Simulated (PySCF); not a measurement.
C₆H₈O₂

Input

```
{"job": {"kind": "nmr", "xc": "PBE0", "basis": "pcSseg-1"}, "charge": 0, "multiplicity": 1}
O      2.742424    -1.647573     0.165104
C      2.561649    -1.084510    -0.873220
O      1.528522    -0.340862    -1.234754
C      0.452196    -0.111800    -0.397688
C      0.210379    -0.526422     0.838516
C     -1.124244    -0.035357     1.312045
C     -1.532175     1.015022     0.262438
C     -0.662864     0.722129    -0.968763
H      3.270439    -1.106486    -1.720619
H      0.841461    -1.148345     1.444604
H     -1.068663     0.384589     2.316653
H     -1.832702    -0.867827     1.343116
H     -2.594520     0.970910     0.031889
H     -1.309870     2.013078     0.639596
H     -0.285727     1.625749    -1.446728
H     -1.203902     0.146648    -1.723599
```

Launched as:

```sh
OMP_NUM_THREADS=1 python probes_run.py task.json out
```

Geometry: GFN2-xTB.

These are results of PySCF, PBE0/pcSseg-1, SCF density, gas phase, non-relativistic, not measurements.

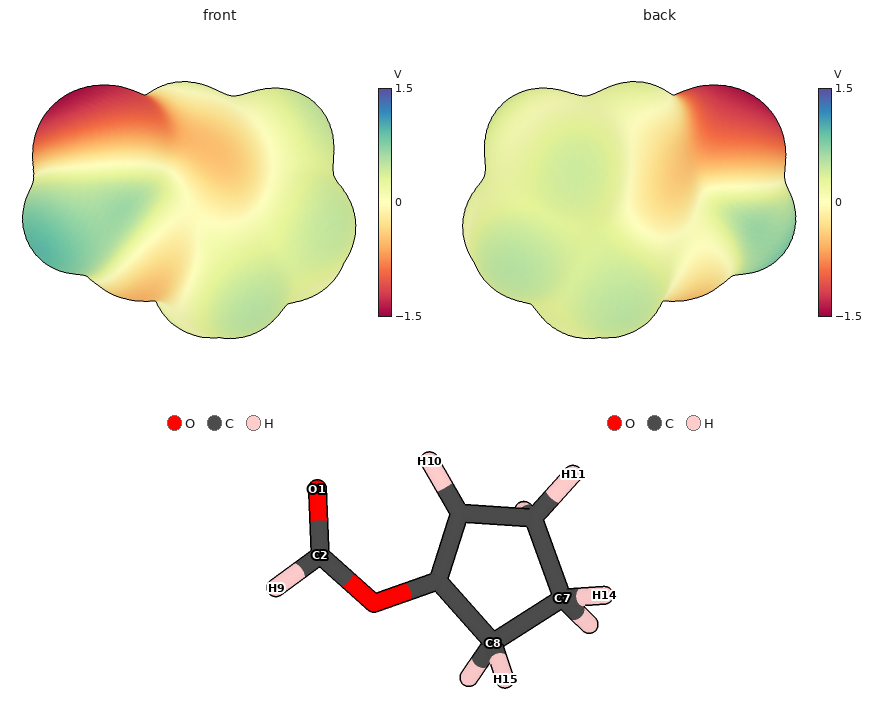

Figure 1. The electrostatic potential painted on the density surface at 0.001 e/bohr³, seen from the front and from behind; red is negative and blue positive. The bare structure is drawn below in the same view.

**Where is the surface potential most negative and most positive?**

The most negative region (about −1.4 V, or −32 kcal/mol for a unit charge) lies over O1, the most positive (about +0.9 V, or +21 kcal/mol for a unit charge) over H9. O1 is a likely acceptor of a hydrogen bond.

**What dipole moment does the calculation give?**

Its dipole moment is 2.08 D.

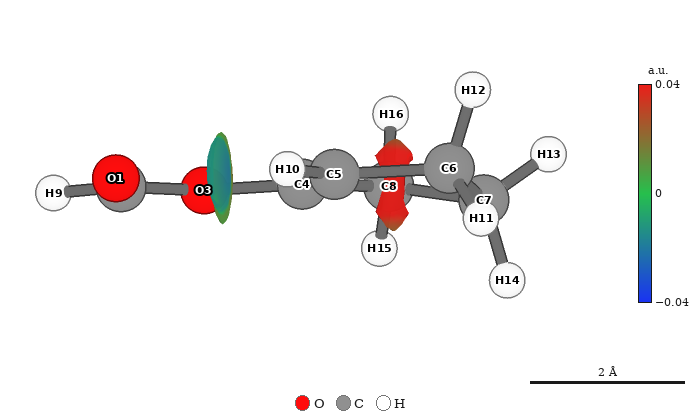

Figure 2. Non-covalent interaction (NCI) plot: the surface where the reduced density gradient is 0.6, for densities under 0.05 a.u., coloured by sign(λ₂)ρ; seen from one side.

**Identify the weak interactions.**

- Between H10 and C5 on one side and O1 and C2 on the other: a weak contact, attractive (blue-green) on one side and crowded (olive to red) on the other
- Inside the ring or cage of C4, C5, C6, C7 and C8: steric crowding (red)

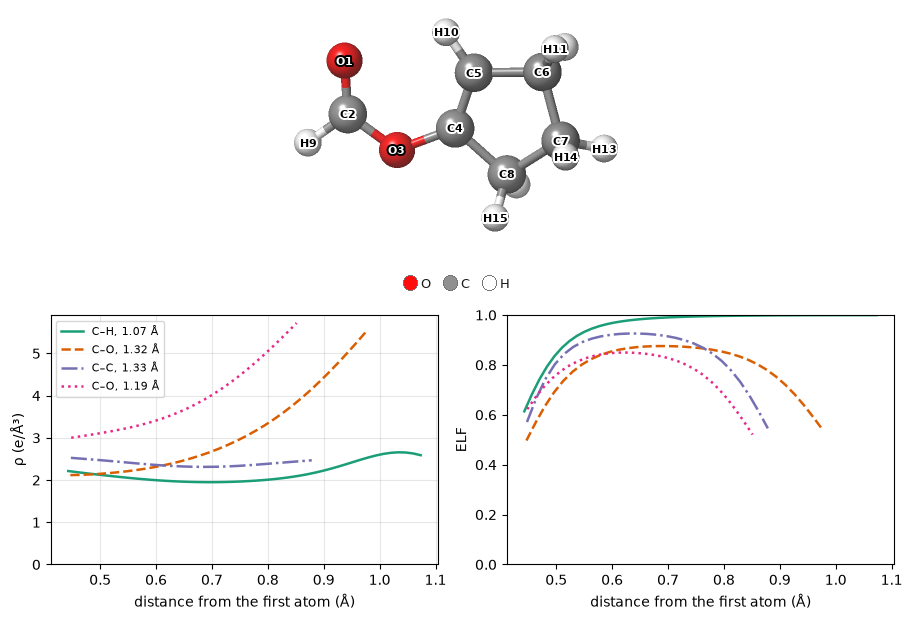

Figure 3. Total electron density and ELF along straight lines between neighbouring atoms. The curves leave out the atomic cores. The structure is drawn too.

**What kind of bonding do the profiles show?**

C–H (1.07 Å): ρ at the midpoint is about 2.1 e/Å³; the ELF climbs to about 1 towards the hydrogen, as it does in any bond to H; an ordinary covalent bond to hydrogen.
C–O (1.32 Å): the density is about 2.5 e/Å³ at the midpoint; the ELF peaks at about 0.90 between the atoms; a polar covalent bond.
C–C (1.33 Å): ρ at the midpoint is about 2.3 e/Å³; the ELF peaks at about 0.95 between the atoms: a multiple bond.
C–O (1.19 Å): ρ is about 3.4 e/Å³ halfway; the ELF peaks at about 0.85 between the atoms; a multiple bond.

Timing: the PBE0/pcSseg-1 NMR shielding run behind this (16 atoms in its input) took 28 s (wall time) on one thread of Arm Neoverse V2, with a peak memory of 0.79 GiB. The host was shared, so the time is rough.
